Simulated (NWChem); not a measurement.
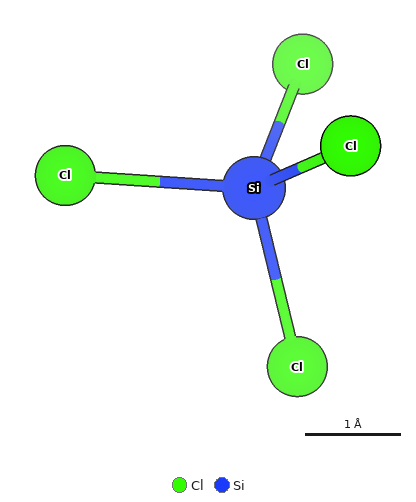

Fig. 1: The structure (ball-and-stick view, seen at a tilt). Bond lengths as drawn: Cl–Si 2.02 Å.

# Single-point calculation, with input and output: SiCl4 (charge +1)

System: SiCl4, charge +1, multiplicity 2.
Method: B3LYP/6-31G*, UKS (NWChem 7.3.0).

The run did not end well. The geometry is that of the parent species in another charge or spin state. The geometry comes from this level: PBE0-D4/def2-TZVP.

The run was set up as follows.

**The input**
```python
from ase import Atoms
from ase.calculators.nwchem import NWChem

system = Atoms(['Cl', 'Si', 'Cl', 'Cl', 'Cl'], positions=[
    [-0.962600, -0.087600, 1.762300],
    [0.010000, -0.014700, -0.008300],
    [1.655400, -1.185900, 0.078100],
    [-1.212100, -0.676900, -1.476100],
    [0.559300, 1.891400, -0.397500],
])

calc = NWChem(
    label='work',
    theory='dft',
    memory='2200 mb',
    basis='6-31G*',
    basispar='spherical bse',
    charge=1,
    dft={'xc': 'b3lyp', 'mult': '2', 'grid': 'fine', 'convergence': 'energy 1e-08', 'iterations': '100', 'mulliken': None},
    task='energy',
)
system.calc = calc

print(f"energy = {system.get_potential_energy():.6f} eV")
```

**File work.nwi**
```
title "work"

permanent_dir work

scratch_dir work

start work

geometry units angstrom nocenter noautosym noautoz
  Cl -9.6260000000000001e-01 -8.7599999999999997e-02 1.7623000000000000e+00
  Si 1.0000000000000000e-02 -1.4700000000000000e-02 -8.3000000000000001e-03
  Cl 1.6554000000000000e+00 -1.1859000000000000e+00 7.8100000000000003e-02
  Cl -1.2121000000000000e+00 -6.7689999999999995e-01 -1.4761000000000000e+00
  Cl 5.5930000000000002e-01 1.8914000000000000e+00 -3.9750000000000002e-01
end

charge 1

memory 2200 mb

basis spherical bse noprint
   * library 6-31G*
end

dft
  xc b3lyp
  mult 2
  grid fine
  convergence energy 1e-08
  iterations 100
  mulliken
end

task dft energy
```

Launch command:
```bash
export ASE_NWCHEM_COMMAND="nwchem PREFIX.nwi > PREFIX.nwo"
python run.py
```

**Outcome**

```tsv
quantity	value
outcome	stopped at the time limit
basis functions	90
hardware	1 thread of Intel Xeon (Sapphire Rapids), 16 GiB of memory available, shared host
wall time	2.8 min
peak memory	0.077 GiB
```

**Diagnosis**

The run was cut off by its time limit, so the output is incomplete.
